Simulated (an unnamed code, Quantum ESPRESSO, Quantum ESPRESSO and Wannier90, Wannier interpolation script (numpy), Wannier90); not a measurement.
**Berry curvature and Hall response of free-standing square Re monolayer, spacing 2.74 A**

How large a transverse current does the Berry curvature of free-standing square Re monolayer, spacing 2.74 A drive, and how does it follow the filling?

Calculated with Quantum ESPRESSO and Wannier90; PBE, plane waves, spinors with spin–orbit coupling; Wannier interpolation.

**1. Set-up**

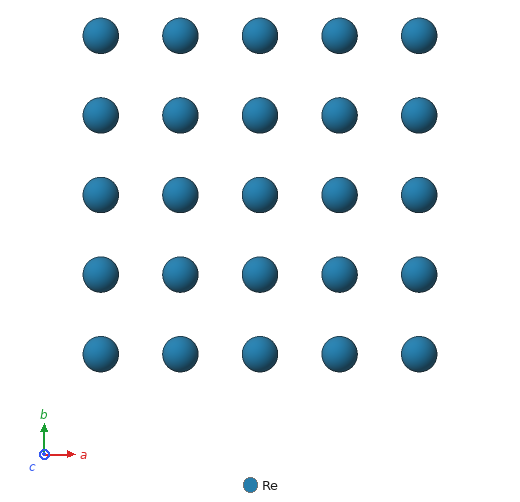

The starting structure, seen from above (rhenium blue). 4×4×1 cells are drawn. Some periodic images of atoms are drawn too.

The cell holds 1 atom: 1 Re. Its edges and angles: a = 2.740 Å, b = 2.740 Å, c = 14.000 Å, α = 90.0°, β = 90.0°, γ = 90.0°. model lattice. Vacuum lies along c.

Coordinates:

```cif
data_structure
_symmetry_space_group_name_H-M 'P 1'
_symmetry_Int_Tables_number 1
_cell_length_a 2.7400
_cell_length_b 2.7400
_cell_length_c 14.0000
_cell_angle_alpha 90.000
_cell_angle_beta 90.000
_cell_angle_gamma 90.000
_cell_volume 105.11
loop_
_atom_site_label
_atom_site_type_symbol
_atom_site_fract_x
_atom_site_fract_y
_atom_site_fract_z
_atom_site_occupancy
Re1 Re 0.00000 0.00000 0.50000 1
```

 

**2. Self-consistent run**

Anomalous and spin Hall currents need spin–orbit coupling here, so the states are spinors from the start. The run fixes the density and the energy scale for the windows of the Wannier step. With the coupling on, the direction of the moments lowers the symmetry and decides which components may be finite.

Starting order: parallel moments, majority spin along (0.00, 0.00, 1.00).

Input file scf.in:

```
&control
  calculation = 'scf', prefix = 'w', outdir = './tmp', pseudo_dir = './pseudo'
/
&system
  ibrav = 0, nat = 1, ntyp = 1
  ecutwfc = 61
  occupations = 'smearing', smearing = 'mp', degauss = 0.009996
  nbnd = 29
  noncolin = .true., lspinorb = .true.
  starting_magnetization(1) = 0.100, angle1(1) = 0.0000, angle2(1) = 0.0000
/
&electrons
  conv_thr = 1e-09, mixing_beta = 0.7, mixing_mode = 'plain', electron_maxstep = 100
/
CELL_PARAMETERS angstrom
 2.74000000 0.00000000 0.00000000
 0.00000000 2.74000000 0.00000000
 0.00000000 0.00000000 14.00000000
ATOMIC_SPECIES
 Re 1.0 Re.upf
ATOMIC_POSITIONS crystal
 Re 0.00000000 0.00000000 0.50000000
K_POINTS automatic
 8 8 1 0 0 0
```

Command:

```console
$ OMP_NUM_THREADS=1 mpirun -n 2 pw.x -nk 2 -in scf.in > scf.out
```

The program printed:

```text
[excerpt: banner, timings and solver notes left out]
Program PWSCF v.7.5 starts
     bravais-lattice index     =            0
     lattice parameter (alat)  =       5.1778  a.u.
     unit-cell volume          =     709.2931 (a.u.)^3
     number of atoms/cell      =            1
     number of atomic types    =            1
     number of electrons       =        15.00
     number of Kohn-Sham states=           29
     kinetic-energy cutoff     =      61.0000  Ry
     charge density cutoff     =     244.0000  Ry
     scf convergence threshold =      1.0E-09
     mixing beta               =       0.7000
     number of iterations used =            8  plain     mixing
     Exchange-correlation= PBE
                           (   1   4   3   4   0   0   0)
     Noncollinear calculation with spin-orbit
     celldm(1)=   5.177850  celldm(2)=   0.000000  celldm(3)=   0.000000
     celldm(4)=   0.000000  celldm(5)=   0.000000  celldm(6)=   0.000000
     crystal axes: (cart. coord. in units of alat)
               a(1) = (   1.000000   0.000000   0.000000 )
               a(2) = (   0.000000   1.000000   0.000000 )
               a(3) = (   0.000000   0.000000   5.109489 )
     reciprocal axes: (cart. coord. in units 2 pi/alat)
               b(1) = (  1.000000  0.000000  0.000000 )
               b(2) = (  0.000000  1.000000  0.000000 )
               b(3) = (  0.000000  0.000000  0.195714 )
     PseudoPot. # 1 for Re read from file:
     ./pseudo/Re.upf
     Pseudo is Norm-conserving + core correction, Zval = 15.0
     Generated using ONCVPSP code by D. R. Hamann
     atomic species   valence    mass     pseudopotential
     Re               15.00     1.00000     Re( 1.00)
     16 Sym. Ops., with inversion, found
   Cartesian axes
     site n.     atom                  positions (alat units)
         1        Re     tau(   1) = (   0.0000000   0.0000000   2.5547445  )
     number of k points=    15  Methfessel-Paxton smearing, width (Ry)=  0.0100
                       cart. coord. in units 2pi/alat
        k(    1) = (   0.0000000   0.0000000   0.0000000), wk =   0.0156250
        k(    2) = (   0.0000000   0.1250000   0.0000000), wk =   0.0625000
        k(    3) = (   0.0000000   0.2500000   0.0000000), wk =   0.0625000
        k(    4) = (   0.0000000   0.3750000   0.0000000), wk =   0.0625000
        k(    5) = (   0.0000000  -0.5000000   0.0000000), wk =   0.0312500
        k(    6) = (   0.1250000   0.1250000   0.0000000), wk =   0.0625000
        k(    7) = (   0.1250000   0.2500000   0.0000000), wk =   0.1250000
        k(    8) = (   0.1250000   0.3750000   0.0000000), wk =   0.1250000
[... cut ...]
          k = 0.2500-0.5000 0.0000 (  5698 PWs)   bands (ev):
   -80.8933 -80.5762 -50.7078 -50.6912 -40.0230 -39.9535 -39.6389 -39.4805
    -3.6738  -3.5275  -3.1728  -2.7158  -1.7649  -1.6103  -1.2880  -1.2528
    -0.6177   0.1763   3.3406   3.5517   5.8007   6.1369   6.7366   7.5394
     8.8035   9.0011   9.5929   9.7080   9.9424
          k = 0.3750 0.3750 0.0000 (  5675 PWs)   bands (ev):
   -80.8852 -80.5679 -50.7264 -50.7116 -40.0644 -39.9050 -39.7700 -39.5189
    -4.3811  -4.2139  -2.7348  -2.2727  -2.2263  -1.7078  -0.9531   0.3343
     0.7610   0.9719   2.0466   2.2885   7.0209   7.6281   8.1774   8.4857
     9.0819   9.2503  10.3323  10.4830  10.6292
          k = 0.3750-0.5000 0.0000 (  5638 PWs)   bands (ev):
   -80.8794 -80.5621 -50.7404 -50.7269 -40.1135 -39.9254 -39.8055 -39.5238
    -4.6940  -4.5263  -2.8840  -2.3990  -2.2600  -1.7404  -0.8100   0.5108
     1.3365   1.5616   4.6241   4.8533   5.8623   6.1850   8.3795   9.2849
     9.3191   9.4906  10.9676  11.0977  11.3854
          k =-0.5000-0.5000 0.0000 (  5652 PWs)   bands (ev):
   -80.8736 -80.5562 -50.7542 -50.7419 -40.1581 -39.9217 -39.8645 -39.5326
    -5.0547  -4.8880  -2.8437  -2.4745  -2.3601  -1.9289  -0.6801   0.6769
     3.8919   4.1664   4.4410   4.6443   6.0102   6.2855   9.4074   9.5018
     9.5477   9.8583  10.4357  10.6304  11.8037
     the Fermi energy is    -1.0885 ev
!    total energy              =    -173.64347515 Ry
     estimated scf accuracy    <          5.4E-10 Ry
     smearing contrib. (-TS)   =       0.00005254 Ry
     internal energy E=F+TS    =    -173.64352769 Ry
     The total energy is F=E-TS. E is the sum of the following terms:
     one-electron contribution =    -397.09343111 Ry
     hartree contribution      =     194.73710701 Ry
     xc contribution           =     -34.31247745 Ry
     ewald contribution        =      63.02527386 Ry
     total magnetization       =     0.00    -0.00     0.93 Bohr mag/cell
     absolute magnetization    =     0.94 Bohr mag/cell
     convergence has been achieved in  24 iterations
     XML data file, charge density, pseudopotentials, collected wavefunctions
     Called by init_run:
     Called by electrons:
     Called by c_bands:
     Called by *egterg:
     Called by h_psi:
                                        0.00s GPU  (     784 calls)
     General routines
     Parallel routines
=------------------------------------------------------------------------------=
   JOB DONE.
=------------------------------------------------------------------------------=
=------------------------------------------------------------------------------=
   JOB DONE.
=------------------------------------------------------------------------------=
```

The job ended after 3 min (2 MPI ranks of Arm Neoverse N1, shared host).

This step gave:

| Item | Value |
| --- | --- |
| Fermi energy | -1.089 eV |
| magnetization | 0, 0, 0.93 μB |
| absolute magnetization | 0.94 μB |

Spin moment in the sphere by atom:

```csv
atom,x (μB),y (μB),z (μB),size
Re1,0.000,0.000,0.638,0.638
```

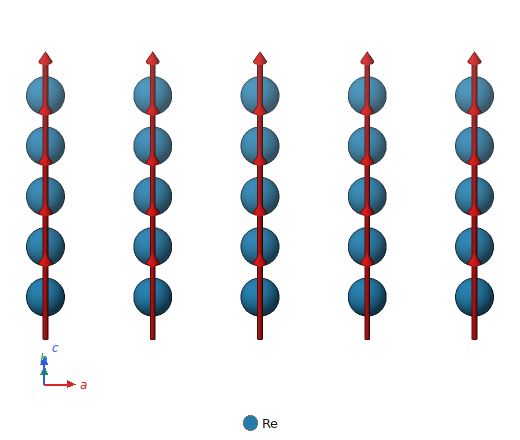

Spin moment in the sphere as arrows, the longest 0.638 μB. 4×4×1 cells are drawn. Some periodic images of atoms are drawn too.

The run ends ferromagnetic, in the typed pattern.

**3. States along a path**

A path that lies mostly off the mesh serves as the test of the interpolation.

Input file bands.in:

```
&control
  calculation = 'bands', prefix = 'w', outdir = './tmp', pseudo_dir = './pseudo', verbosity = 'low'
/
&system
  ibrav = 0, nat = 1, ntyp = 1
  ecutwfc = 61
  occupations = 'smearing', smearing = 'mp', degauss = 0.009996
  nbnd = 29
  noncolin = .true., lspinorb = .true.
  starting_magnetization(1) = 0.100, angle1(1) = 0.0000, angle2(1) = 0.0000
/
&electrons
  conv_thr = 1e-09, mixing_beta = 0.7, mixing_mode = 'plain', electron_maxstep = 100, diago_full_acc = .true.
/
CELL_PARAMETERS angstrom
 2.74000000 0.00000000 0.00000000
 0.00000000 2.74000000 0.00000000
 0.00000000 0.00000000 14.00000000
ATOMIC_SPECIES
 Re 1.0 Re.upf
ATOMIC_POSITIONS crystal
 Re 0.00000000 0.00000000 0.50000000
K_POINTS crystal_b
4
 0.00000000 0.00000000 0.00000000 10
 0.00000000 0.50000000 0.00000000 10
 0.50000000 0.50000000 0.00000000 10
 0.00000000 0.00000000 0.00000000 10
```

Command:

```console
$ OMP_NUM_THREADS=1 mpirun -n 2 pw.x -nk 2 -in bands.in > bands.out
```

The program printed:

```text
[excerpt: banner, timings and solver notes left out]
[banner, memory and clock lines left out]
     bravais-lattice index     =            0
     lattice parameter (alat)  =       5.1778  a.u.
     unit-cell volume          =     709.2931 (a.u.)^3
     number of atoms/cell      =            1
     number of atomic types    =            1
     number of electrons       =        15.00
     number of Kohn-Sham states=           29
     kinetic-energy cutoff     =      61.0000  Ry
     charge density cutoff     =     244.0000  Ry
     Exchange-correlation= PBE
[...]
0.2293   0.7892   0.8165   1.3308   1.9208   2.1332   3.8626   4.0053
     4.8217   4.9658   5.5681   5.7433   8.2649
          k = 0.0000 0.0000 0.0000 (  5753 PWs)   bands (ev):
   -80.9534 -80.6367 -50.5613 -50.5305 -39.7868 -39.4626 -39.4205 -39.1622
    -7.0409  -6.8842  -4.6705  -4.4776  -2.9979  -1.8608  -0.2648   0.1779
     0.2543   0.5042   0.7475   1.0474   2.0512   2.2965   3.7678   3.9099
     4.6936   4.8328   5.4774   5.6536   8.1356
     XML data file, pseudopotentials, collected wavefunctions
                                        0.00s GPU  (     909 calls)
                                        0.00s GPU  (     909 calls)
```

Wall time 1.9 min (2 MPI ranks); 3.8 min of CPU time.

**4. States on the Wannier mesh**

This interface needs every point of a uniform mesh, without symmetry, and many empty states for the outer window.

Input file nscf.in:

```
&control
  calculation = 'nscf', prefix = 'w', outdir = './tmp', pseudo_dir = './pseudo', verbosity = 'low'
/
&system
  ibrav = 0, nat = 1, ntyp = 1
  ecutwfc = 61
  occupations = 'smearing', smearing = 'mp', degauss = 0.009996
  nbnd = 89
  noncolin = .true., lspinorb = .true.
  starting_magnetization(1) = 0.100, angle1(1) = 0.0000, angle2(1) = 0.0000
  nosym = .true., noinv = .true.
/
&electrons
  conv_thr = 1e-09, mixing_beta = 0.7, mixing_mode = 'plain', electron_maxstep = 100, diago_full_acc = .true.
/
CELL_PARAMETERS angstrom
 2.74000000 0.00000000 0.00000000
 0.00000000 2.74000000 0.00000000
 0.00000000 0.00000000 14.00000000
ATOMIC_SPECIES
 Re 1.0 Re.upf
ATOMIC_POSITIONS crystal
 Re 0.00000000 0.00000000 0.50000000
K_POINTS crystal
25
 0.0000000000 0.0000000000 0.0000000000 0.04000000
 0.0000000000 0.2000000000 0.0000000000 0.04000000
 0.0000000000 0.4000000000 0.0000000000 0.04000000
 ... (the rest of the uniform mesh)
```

Command:

```console
$ OMP_NUM_THREADS=1 mpirun -n 2 pw.x -nk 2 -in nscf.in > nscf.out
```

The program printed:

```text
[excerpt: banner, timings and solver notes left out]
[banner, memory and clock lines left out]
     bravais-lattice index     =            0
     lattice parameter (alat)  =       5.1778  a.u.
     unit-cell volume          =     709.2931 (a.u.)^3
     number of atoms/cell      =            1
     number of atomic types    =            1
     number of electrons       =        15.00
     number of Kohn-Sham states=           89
     kinetic-energy cutoff     =      61.0000  Ry
     charge density cutoff     =     244.0000  Ry
[...]
20.8208  21.1141  21.2004  21.4365  21.5955  21.6696  21.6970  21.7966
    21.8369  21.9425  23.2451  23.4585  23.8264  23.9919  24.4844  24.5102
    25.1037  25.2595  25.4743  25.7522  26.8852  27.1416  27.3264  27.4307
    27.6468  27.7020  28.4740  28.7420  28.8896  29.0106  29.5695  29.8306
    29.8584
     the Fermi energy is    -0.9310 ev
     (compare with:    -1.0885 eV, computed in scf)
     XML data file, pseudopotentials, collected wavefunctions
                                        0.00s GPU  (     841 calls)
                                        0.00s GPU  (     841 calls)
```

Wall time 6.7 min (2 MPI ranks).

**5. Overlaps, projections and spin matrices**

Overlaps between neighbouring points give spreads and the position operator; the spin matrices serve the spin current.

Input file pw2wan.in:

```
&inputpp
  outdir = './tmp', prefix = 'w', seedname = 'w'
  write_mmn = .true., write_amn = .true., write_spn = .true., spn_formatted = .true.
/
```

Command:

```console
$ OMP_NUM_THREADS=1 mpirun -n 2 pw2wannier90.x -in pw2wan.in > pw2wannier90.out
```

The program printed:

```text
[excerpt: banner, timings and solver notes left out]
[banner, memory and clock lines left out]
     Reading nscf_save data
     ./tmp/w.save/
     IMPORTANT: XC functional enforced from input :
     Exchange-correlation= PBE
                           (   1   4   3   4   0   0   0)
     Any further DFT definition will be discarded
     Please, verify this is what you really want
     Reading collected, re-writing distributed wavefunctions
      Spin CASE ( non-collinear )
  Wannier mode is: standalone
  -----------------
  *** Reading nnkp
  -----------------
[...]
0.000000    0.000000    2.554745  1  1  1    1.000000
[... cut ...]
  *** Compute  A projections
  Number of local k points =       25
  AMN calculated
  ---------------
  *** Compute  M
  ---------------
  Number of local k points =       25
  MMN calculated
  ------------------
  *** Compute  Spin
  ------------------
  Number of local k points =       25
  SPIN calculated
  *** Orbital terms are not computed
  *** SHC terms are not computed
  ----------------
  *** Write bands
  ----------------
  *** Plot info is not printed
  *** Parity info is not printed
  ------------
  *** Stop pp
  ------------
     Internal routines:
     Internal routines:
```

Elapsed: 45 s, on 2 MPI ranks; 89 s of CPU time.

**6. Wannier90**

Wannier90 first disentangles the subspace, then fixes the gauge.

Input file w.win:

```
num_wann = 18
num_bands = 81
exclude_bands = 1-8
dis_win_max = 26.86
dis_froz_max = 1.91
dis_num_iter = 200
dis_conv_tol = 1e-7
dis_mix_ratio = 0.8
num_iter = 200
conv_tol = 1e-6
conv_window = 4
num_print_cycles = 50
guiding_centres = true
spinors = true
spn_formatted = true
write_u_matrices = true
begin projections
f=0.000000,0.000000,0.500000:s;p;d
end projections
begin unit_cell_cart
ang
 2.74000000 0.00000000 0.00000000
 0.00000000 2.74000000 0.00000000
 0.00000000 0.00000000 14.00000000
end unit_cell_cart
begin atoms_frac
Re 0.00000000 0.00000000 0.50000000
end atoms_frac
mp_grid = 5 5 1
begin kpoints
 0.0000000000 0.0000000000 0.0000000000
 0.0000000000 0.2000000000 0.0000000000
 0.0000000000 0.4000000000 0.0000000000
 ... (the rest of the uniform mesh)
end kpoints
```

Command:

```console
$ OMP_NUM_THREADS=1 mpirun -n 2 wannier90.x w > wannier90.out
```

The program printed:

```text
[excerpt: banners, tables of k-points and intermediate centres left out]
                                    SYSTEM
                                    ------
                              Lattice Vectors (Ang)
                    a_1     2.740000   0.000000   0.000000
                    a_2     0.000000   2.740000   0.000000
                    a_3     0.000000   0.000000  14.000000
                   Unit Cell Volume:     105.10640  (Ang^3)
                        Reciprocal-Space Vectors (Ang^-1)
                    b_1     2.293133   0.000000   0.000000
                    b_2     0.000000   2.293133   0.000000
                    b_3     0.000000   0.000000   0.448799
 *----------------------------------------------------------------------------*
 |   Site       Fractional Coordinate          Cartesian Coordinate (Ang)     |
 +----------------------------------------------------------------------------+
 | re   1   0.00000   0.00000   0.50000   |    0.00000   0.00000   7.00000    |
 *----------------------------------------------------------------------------*
                                ------------
                                K-POINT GRID
                                ------------
[... cut ...]
 Final State
  WF centre and spread    1  ( -0.357161, -0.366639, -6.481931 )     1.43357603
  WF centre and spread    2  (  0.375664,  0.374225,  6.488934 )     1.39418557
  WF centre and spread    3  ( -0.357110, -0.366141,  6.478351 )     1.43439811
  WF centre and spread    4  (  0.374993,  0.373845, -6.483566 )     1.39479335
  WF centre and spread    5  (  0.442787, -0.251828, -6.288322 )     1.50438677
  WF centre and spread    6  ( -0.455602,  0.281326,  6.322171 )     1.42777179
  WF centre and spread    7  ( -0.281358,  0.441982, -6.315705 )     1.50177870
  WF centre and spread    8  (  0.276209, -0.454488,  6.315848 )     1.42740668
  WF centre and spread    9  (  0.025408, -0.049588, -6.999847 )     1.07708650
  WF centre and spread   10  (  0.017599, -0.003749,  6.999771 )     1.12383959
  WF centre and spread   11  (  0.444228, -0.252213,  6.291520 )     1.50502135
  WF centre and spread   12  ( -0.456760,  0.277210, -6.322311 )     1.42820527
  WF centre and spread   13  ( -0.277219,  0.442445,  6.313981 )     1.50152273
  WF centre and spread   14  (  0.273583, -0.455918, -6.317286 )     1.42834135
  WF centre and spread   15  ( -0.040153, -0.001938,  6.999891 )     0.95515947
  WF centre and spread   16  (  0.014887,  0.028413, -6.999877 )     0.94087208
  WF centre and spread   17  (  0.409415,  0.414378, -6.997896 )     1.39013753
  WF centre and spread   18  ( -0.431057, -0.431092,  6.996336 )     1.40002038
  Sum of centres and spreads ( -0.001646,  0.000231,  0.000063 )    24.26850325
         Spreads (Ang^2)       Omega I      =    19.800846369
        ================       Omega D      =     0.011361384
                               Omega OD     =     4.456295495
    Final Spread (Ang^2)       Omega Total  =    24.268503247
 Writing checkpoint file w.chk... done
 *---------------------------------------------------------------------------*
 |                               PLOTTING                                    |
 *---------------------------------------------------------------------------*
 *===========================================================================*
 *===========================================================================*
 All done: wannier90 exiting
```

Wannier90's subspace iteration was stopped at its cap, which is common practice; the check of the interpolation is the first test of the model.

Read from the output:

- gauge-invariant spread: 19.80 Å²
- diagonal spread: 0.01136 Å²
- off-diagonal spread: 4.456 Å²
- total spread: 24.27 Å²

(Part 1 of 3 ends here.)

[Logs and program files are shortened in this print: banners, set-up blocks, solver, clock and traceback lines can be left out without a mark of their own.]

[Logs are printed without paths, hosts, clocks, repeated set-up lines and the standing remarks that a program may print on its own settings, such as how far it seeks lower states.]

[Hosts, paths, dates, database ids (printed as entryN), source tags and the programs' standing remarks are cut or masked in the printed files.]

[Where a cell is said to come from a database of computed structures, the database is the Materials Project.]

[Lattice constants of own cells that a recipe calls measured were typed without a cited source.]
